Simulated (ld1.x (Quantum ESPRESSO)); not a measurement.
# Pseudopotential generation for Au: RRKJ, LDA (PZ), part 2 of 2

Aim: build the potential from the settings below, then test how well it stands in for the atom: other configurations, scattering, ghost states and the plane-wave cutoff that it needs.

ld1.x (Quantum ESPRESSO) 7.5; LDA (PZ), fully relativistic. The steps go on from the part before.

### 3 Configuration tests

The input, Au.test.in:

```
 &input
   title='Au', zed=79., rel=2, dft='PZ', iswitch=2,
   config='[Xe] 4f14 5d10 6s0 6p1', rel_dist='average'
 /
 &test
   file_pseudo='Au.UPF', nconf=8,
   configts(1)='5s2 5p6 5d10 6s0 6p1',
   configts(2)='5s2 5p6 5d10 6s1 6p0',
   configts(3)='5s2 5p6 5d10 6s0 6p0',
   configts(4)='5s2 5p6 5d9 6s0 6p0',
   configts(5)='5s1 5p6 5d10 6s1 6p0',
   configts(6)='5s2 5p6 5d8 6s0 6p0',
   configts(7)='5s2 5p6 5d7 6s0 6p0',
   configts(8)='5s2 5p5 5d10 6s1 6p0'
 /
```

On the command line:

```console
$ ld1.x < Au.test.in > Au.test.out
```

Au.test.out, the pseudopotential blocks, each with the warnings that came before it:

```text
     Warning: n=1, l=0 expected 0 nodes, found 2
     Warning: n=2, l=0 expected 1 nodes, found 2
     Warning: n=2, l=1 expected 0 nodes, found 1
     ---------------------- Testing the pseudopotential ----------------------

     Au
     dirac relativistic calculation

     atomic number is 79.00   valence charge is 19.00
     dft =PZ   lsd =0 sic =0 latt =0  beta=0.20 tr2=1.0E-14
     mesh =1279 r(mesh) = 100.03820 xmin = -7.00 dx = 0.01250

     n l  j  nl             e AE (Ry)       e PS (Ry)    De AE-PS (Ry)
     1 0 0.5 5S   1( 2.00)       -8.12969       -8.12969       -0.00000
     2 1 0.5 5P   1( 2.00)       -5.46506       -5.46506       -0.00000
     2 1 1.5 5P   1( 4.00)       -4.24001       -4.24001       -0.00000
     3 2 1.5 5D   1( 4.00)       -0.74396       -0.67334       -0.07062  !
     3 2 2.5 5D   1( 6.00)       -0.62908       -0.67334        0.04426  !
     2 0 0.5 6S   1( 0.00)       -0.56119       -0.56119        0.00000
     3 1 0.5 6P   1( 0.33)       -0.18537       -0.19229        0.00691  !
     3 1 1.5 6P   1( 0.67)       -0.13499       -0.13558        0.00059

     eps = 2.9E-15  iter = 22

     Etot =  -38074.697723 Ry,  -19037.348861 Ha, -518032.652970 eV
     Etotps =  -272.668509 Ry,    -136.334255 Ha,   -3709.844064 eV

     Ekin =      86.494481 Ry,      43.247241 Ha,    1176.817367 eV
     Encl =    -560.379379 Ry,    -280.189689 Ha,   -7624.349861 eV
     Ehrt =     229.358340 Ry,     114.679170 Ha,    3120.579191 eV
     Ecxc =     -24.695658 Ry,     -12.347829 Ha,    -336.001539 eV
     Epseu=      -3.446294 Ry,      -1.723147 Ha,     -46.889223 eV

     ---------------------- End of pseudopotential test ----------------------

     BEWARE! Errors in PS-KS equations
     ---------------------- Testing the pseudopotential ----------------------

     Au
     [...]
     n l  j  nl             e AE (Ry)       e PS (Ry)    De AE-PS (Ry)
     1 0 0.5 5S   1( 2.00)       -7.97575       -8.61160        0.63584  !
     2 1 0.5 5P   1( 2.00)       -5.31035       -5.94775        0.63740  !
     2 1 1.5 5P   1( 4.00)       -4.08447       -4.72336        0.63889  !
     3 2 1.5 5D   1( 4.00)       -0.59421       -1.15379        0.55957  !
     3 2 2.5 5D   1( 6.00)       -0.48120       -1.15379        0.67258  !
     2 0 0.5 6S   1( 1.00)       -0.44881       -0.44881        0.00000
     3 1 0.5 6P   1( 0.00)       -0.09773       -0.12705        0.02932  !
     3 1 1.5 6P   1( 0.00)       -0.05590       -0.07267        0.01677  !

     eps = 1.0E-15  iter = 20

     Etot =  -38075.090439 Ry,  -19037.545219 Ha, -518037.996138 eV
     Etotps =  -272.785833 Ry,    -136.392917 Ha,   -3711.440333 eV
     dEtot_ae =      -0.392716 Ry
     dEtot_ps =      -0.117324 Ry,   Delta E=      -0.275392 Ry

     [...]
     ---------------------- End of pseudopotential test ----------------------

     ---------------------- Testing the pseudopotential ----------------------

     Au
     [...]
     n l  j  nl             e AE (Ry)       e PS (Ry)    De AE-PS (Ry)
     1 0 0.5 5S   1( 2.00)       -8.60448       -8.61160        0.00711  !
     2 1 0.5 5P   1( 2.00)       -5.94075       -5.94775        0.00700  !
     2 1 1.5 5P   1( 4.00)       -4.71689       -4.72336        0.00647  !
     3 2 1.5 5D   1( 4.00)       -1.21992       -1.15379       -0.06614  !
     3 2 2.5 5D   1( 6.00)       -1.10383       -1.15379        0.04996  !
     2 0 0.5 6S   1( 0.00)       -1.00044       -1.00044        0.00000
     3 1 0.5 6P   1( 0.00)       -0.56680       -0.58058        0.01378  !
     3 1 1.5 6P   1( 0.00)       -0.48627       -0.49014        0.00387

     eps = 3.8E-15  iter = 26

     Etot =  -38074.370861 Ry,  -19037.185430 Ha, -518028.205782 eV
     Etotps =  -272.337019 Ry,    -136.168509 Ha,   -3705.333906 eV
     dEtot_ae =       0.326862 Ry
     dEtot_ps =       0.331491 Ry,   Delta E=      -0.004628 Ry

     [...]
     ---------------------- End of pseudopotential test ----------------------

     ---------------------- Testing the pseudopotential ----------------------

     Au
     [...]
     n l  j  nl             e AE (Ry)       e PS (Ry)    De AE-PS (Ry)
     1 0 0.5 5S   1( 2.00)       -9.56647       -9.57666        0.01019  !
     2 1 0.5 5P   1( 2.00)       -6.89646       -6.90671        0.01025  !
     2 1 1.5 5P   1( 4.00)       -5.66318       -5.67324        0.01006  !
     3 2 1.5 5D   1( 3.60)       -2.10672       -2.03682       -0.06990  !
     3 2 2.5 5D   1( 5.40)       -1.98041       -2.03682        0.05641  !
     2 0 0.5 6S   1( 0.00)       -1.70281       -1.70281        0.00000
     3 1 0.5 6P   1( 0.00)       -1.18031       -1.20729        0.02698  !
     3 1 1.5 6P   1( 0.00)       -1.05672       -1.06744        0.01071  !

     eps = 9.5E-15  iter = 28

     Etot =  -38072.789043 Ry,  -19036.394522 Ha, -518006.684056 eV
     Etotps =  -270.750367 Ry,    -135.375183 Ha,   -3683.746405 eV
     dEtot_ae =       1.908680 Ry
     dEtot_ps =       1.918143 Ry,   Delta E=      -0.009463 Ry

     [...]
     ---------------------- End of pseudopotential test ----------------------

     BEWARE! Errors in PS-KS equations
     ---------------------- Testing the pseudopotential ----------------------

     Au
     [...]
     n l  j  nl             e AE (Ry)       e PS (Ry)    De AE-PS (Ry)
     1 0 0.5 5S   1( 1.00)       -9.03008       -9.79061        0.76053  !
     2 1 0.5 5P   1( 2.00)       -6.33936       -7.10899        0.76963  !
     2 1 1.5 5P   1( 4.00)       -5.07995       -5.84735        0.76740  !
     3 2 1.5 5D   1( 4.00)       -1.47573       -2.12630        0.65056  !
     3 2 2.5 5D   1( 6.00)       -1.34559       -2.12630        0.78071  !
     2 0 0.5 6S   1( 1.00)       -1.09470       -1.09470        0.00000
     3 1 0.5 6P   1( 0.00)       -0.62982       -0.81876        0.18895  !
     3 1 1.5 6P   1( 0.00)       -0.53878       -0.42222       -0.11656  !

     eps = 2.9E-15  iter = 23

     Etot =  -38066.602446 Ry,  -19033.301223 Ha, -517922.511113 eV
     Etotps =  -264.242253 Ry,    -132.121127 Ha,   -3595.199005 eV
     dEtot_ae =       8.095277 Ry
     dEtot_ps =       8.426256 Ry,   Delta E=      -0.330979 Ry

     [...]
     ---------------------- End of pseudopotential test ----------------------

     ---------------------- Testing the pseudopotential ----------------------

     Au
     [...]
     n l  j  nl             e AE (Ry)       e PS (Ry)    De AE-PS (Ry)
     1 0 0.5 5S   1( 2.00)      -10.63950      -10.65064        0.01114  !
     2 1 0.5 5P   1( 2.00)       -7.96003       -7.97190        0.01187  !
     2 1 1.5 5P   1( 4.00)       -6.71304       -6.72537        0.01233  !
     3 2 1.5 5D   1( 3.20)       -3.08818       -3.01220       -0.07597  !
     3 2 2.5 5D   1( 4.80)       -2.95125       -3.01220        0.06096  !
     2 0 0.5 6S   1( 0.00)       -2.47513       -2.47513        0.00000
     3 1 0.5 6P   1( 0.00)       -1.87321       -1.91826        0.04505  !
     3 1 1.5 6P   1( 0.00)       -1.70736       -1.72959        0.02223  !

     eps = 8.8E-15  iter = 26

     Etot =  -38070.277669 Ry,  -19035.138834 Ha, -517972.515066 eV
     Etotps =  -268.232734 Ry,    -134.116367 Ha,   -3649.492263 eV
     dEtot_ae =       4.420054 Ry
     dEtot_ps =       4.435776 Ry,   Delta E=      -0.015721 Ry

     [...]
     ---------------------- End of pseudopotential test ----------------------

     ---------------------- Testing the pseudopotential ----------------------

     Au
     [...]
     n l  j  nl             e AE (Ry)       e PS (Ry)    De AE-PS (Ry)
     1 0 0.5 5S   1( 2.00)      -11.80355      -11.81256        0.00901  !
     2 1 0.5 5P   1( 2.00)       -9.11165       -9.12274        0.01109  !
     2 1 1.5 5P   1( 4.00)       -7.84699       -7.85958        0.01259  !
     3 2 1.5 5D   1( 2.80)       -4.14802       -4.06280       -0.08521  !
     3 2 2.5 5D   1( 4.20)       -4.00016       -4.06280        0.06265  !
     2 0 0.5 6S   1( 0.00)       -3.30608       -3.30608        0.00000
     3 1 0.5 6P   1( 0.00)       -2.63090       -2.69936        0.06846  !
     3 1 1.5 6P   1( 0.00)       -2.42324       -2.46280        0.03956  !

     eps = 9.3E-15  iter = 13

     Etot =  -38066.751021 Ry,  -19033.375510 Ha, -517924.532575 eV
     Etotps =  -264.700977 Ry,    -132.350489 Ha,   -3601.440266 eV
     dEtot_ae =       7.946702 Ry
     dEtot_ps =       7.967532 Ry,   Delta E=      -0.020830 Ry

     [...]
     ---------------------- End of pseudopotential test ----------------------

     BEWARE! Errors in PS-KS equations
     ---------------------- Testing the pseudopotential ----------------------

     Au
     [...]
     n l  j  nl             e AE (Ry)       e PS (Ry)    De AE-PS (Ry)
     1 0 0.5 5S   1( 2.00)       -8.98005       -9.74686        0.76681  !
     2 1 0.5 5P   1( 1.67)       -6.29679       -7.06775        0.77095  !
     2 1 1.5 5P   1( 3.33)       -5.04674       -5.81288        0.76614  !
     3 2 1.5 5D   1( 4.00)       -1.46155       -2.11181        0.65026  !
     3 2 2.5 5D   1( 6.00)       -1.33349       -2.11181        0.77831  !
     2 0 0.5 6S   1( 1.00)       -1.09583       -1.09583        0.00000
     3 1 0.5 6P   1( 0.00)       -0.63120       -0.82055        0.18936  !
     3 1 1.5 6P   1( 0.00)       -0.53991       -0.42211       -0.11780  !

     eps = 1.9E-15  iter = 23

     Etot =  -38070.125926 Ry,  -19035.062963 Ha, -517970.450498 eV
     Etotps =  -267.762622 Ry,    -133.881311 Ha,   -3643.096061 eV
     dEtot_ae =       4.571797 Ry
     dEtot_ps =       4.905888 Ry,   Delta E=      -0.334090 Ry

     [...]
     ---------------------- End of pseudopotential test ----------------------
```

3 tests gave no usable energy difference (5s2 5p6 5d10 6s1 6p0; 5s1 5p6 5d10 6s1 6p0; 5s2 5p5 5d10 6s1 6p0).

Energies count from the reference configuration 5s2 5p6 5d10 6s0 6p1; the error is all-electron less pseudo. The frozen-core shift comes from a second all-electron run, not shown, with the core orbitals held at their reference shape; it is that run's ΔE less the relaxed one.

| valence configuration | charge | ΔE all-electron (eV) | error AE − PS (meV) | frozen-core shift (meV) |
| --- | --- | --- | --- | --- |
| 5s2 5p6 5d10 6s0 6p0 | +1 | 4.447 | -63 | +0.1 |
| 5s2 5p6 5d9 6s0 6p0 | +2 | 25.969 | -129 | +0.8 |
| 5s2 5p6 5d8 6s0 6p0 | +3 | 60.138 | -214 | +6.7 |
| 5s2 5p6 5d7 6s0 6p0 | +4 | 108.120 | -283 | +26 |

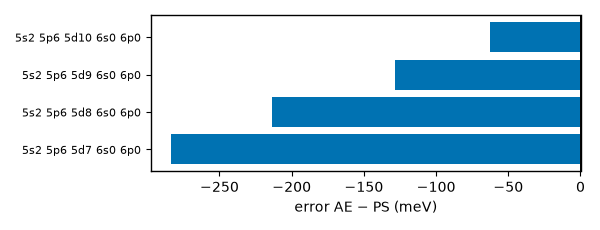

Error of the potential in each test configuration.

### 4 Logarithmic derivatives

Taken from the files of the generation run. The phase is arctan(r·u′/u) with u = r·R, unwrapped, with energies in Ry. A pole is an energy at which the radial function vanishes at the test radius. The pseudo phase is shifted by a multiple of π to meet the all-electron one at the reference energy. Levels narrower than the energy grid can be missing from the poles. n/a: a narrow level or a reset projector energy made the automatic matching unsafe. The last column is the largest difference on the grid between −1 and +1 Ry.

| channel | radius (bohr) | reference (Ry) | poles AE | poles PS | window around the reference with phases within 0.05 rad (Ry) | largest difference near zero (rad) |
| --- | --- | --- | --- | --- | --- | --- |
| s | 2.55 | -8.13 | 1.58 | 1.81 | n/a | n/a |
| p1/2 | 2.55 | -5.47 | -5.44, 2.86 | -5.44, 2.49 | below -0.2 | 0.112 |
| p3/2 | 2.55 | -4.24 | -4.19, 3.59 | -4.19, 3.19 | below 0.4 | 0.065 |
| d3/2 | 2.55 | -0.74 | -0.40 | -0.29 | not even at the reference energy | 0.470 |
| d5/2 | 2.55 | -0.63 | -0.23 | -0.29 | not even at the reference energy | 0.232 |

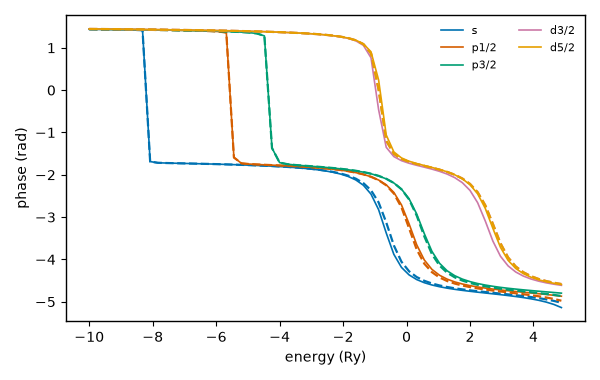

Phases by channel: all-electron solid, pseudo dashed.

### 5 Plane-wave convergence, by spherical Bessel functions

This step uses the generator's waves and projectors in a separate script. Basis: spherical Bessel functions vanishing at 20 bohr, q² up to the cutoff; potential fixed at the reference.

All-electron valence levels (Ry): 5s -8.1297, 6s -0.5612, 5p1/2 -5.4651, 6p1/2 -0.1854, 5p3/2 -4.2400, 6p3/2 -0.1350, 5d3/2 -0.7440, 5d5/2 -0.6291. The lowest levels of each channel (Ry) by cutoff; the last column sums, over occupied levels, occupation times the distance from the level at 400 Ry. A positive value at high cutoff is not a bound level.

| cutoff (Ry) | s #1 | s #2 | s #3 | p1/2 #1 | p1/2 #2 | p3/2 #1 | p3/2 #2 | d3/2 #1 | d5/2 #1 | f #1 | Σ f·Δε (mRy) |
| --- | --- | --- | --- | --- | --- | --- | --- | --- | --- | --- | --- |
| 8 | -8.1052 | -0.6505 | -0.0440 | -3.3464 | -0.0859 | -2.9463 | -0.0786 | -0.0469 | -0.0469 | 0.0902 | 15798.8 |
| 15 | -8.9203 | -1.5992 | -0.1091 | -4.9672 | -0.1445 | -4.0430 | -0.1179 | -0.3761 | -0.3761 | 0.0902 | 6364.5 |
| 25 | -9.7740 | -4.8773 | -0.2710 | -5.4211 | -0.1830 | -4.2335 | -0.1334 | -0.6341 | -0.6341 | 0.0902 | 3799.0 |
| 40 | -14.3411 | -7.8873 | -0.4643 | -5.4648 | -0.1920 | -4.2400 | -0.1355 | -0.6731 | -0.6731 | 0.0902 | 488.1 |
| 60 | -16.4856 | -8.1104 | -0.5087 | -5.4651 | -0.1922 | -4.2400 | -0.1355 | -0.6733 | -0.6733 | 0.0902 | 39.6 |
| 90 | -16.6179 | -8.1185 | -0.5103 | -5.4651 | -0.1922 | -4.2400 | -0.1355 | -0.6733 | -0.6733 | 0.0902 | 22.6 |
| 110 | -16.7610 | -8.1265 | -0.5119 | -5.4651 | -0.1922 | -4.2400 | -0.1355 | -0.6733 | -0.6733 | 0.0902 | 6.6 |
| 120 | -16.7978 | -8.1285 | -0.5123 | -5.4651 | -0.1922 | -4.2400 | -0.1355 | -0.6733 | -0.6733 | 0.0902 | 2.6 |
| 140 | -16.8157 | -8.1295 | -0.5125 | -5.4651 | -0.1922 | -4.2400 | -0.1355 | -0.6733 | -0.6733 | 0.0902 | 0.7 |
| 180 | -16.8192 | -8.1297 | -0.5125 | -5.4651 | -0.1922 | -4.2400 | -0.1355 | -0.6733 | -0.6733 | 0.0902 | 0.3 |
| 400 | -16.8224 | -8.1298 | -0.5126 | -5.4651 | -0.1922 | -4.2400 | -0.1355 | -0.6733 | -0.6733 | 0.0902 | 0.0 |

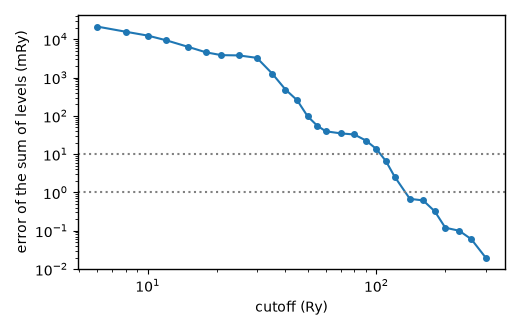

Occupation-weighted error of the valence levels against the cutoff; the dotted lines mark 10 and 1 mRy.

The sum stays within 10 mRy from 110 Ry and within 1 mRy from 140 Ry. The sum leaves out empty levels, which can need more. Ghost test: ghost state, bound below the all-electron valence or empty levels of the same l: s at -228.9 eV.

### 6 What came out

This closing draws on all 2 parts.

| quantity | value |
| --- | --- |
| cutoffs for 10 and 1 mRy, occupied levels | 110 Ry and 140 Ry |
| bound ghosts | s at -228.88 eV |
| largest miss of a reference level | 961 meV (5d) |
| largest test error (AE − PS) | -283 meV, for 5s2 5p6 5d7 6s0 6p0 (3 tests unsolved) |
| largest phase difference near zero energy, channels read | 0.470 rad |

What this shows: It has a bound ghost (s), a state that the atom doesn't have, and that rules the file out. Already in the reference configuration the 5d level is off by 961 meV: its channel is the local one, which carries no spin-orbit splitting. The worst unpolarised test, 5s2 5p6 5d7 6s0 6p0, is off by 283 meV on 108.1 eV; by total energies transferability rates as fair for so large an energy. That test lies far up in energy; among those under 40 eV, nearer to bonding, the largest error is 129 meV. Freezing the core alone would shift it much less, so the error comes from the pseudisation. Of the tests 3 gave no usable energy difference, which is a warning in itself. By its cutoff, 110 Ry for the looser tolerance, it is hard. The slowest occupied level is 5s: taken alone it needs 140 Ry to come within 1 mRy, against 40 Ry for 5d. Of the channels read, d3/2 scatters worst near zero energy, by up to 0.47 rad. Note that the frozen 4f shell (-84 eV) lies hardly deeper, if at all, than the valence 5s shell (-111 eV). These are tests on the free atom; a crystal test is still owed.

Time and hardware: the run behind this needed 3.4 s of wall time on one thread (processor not recorded).
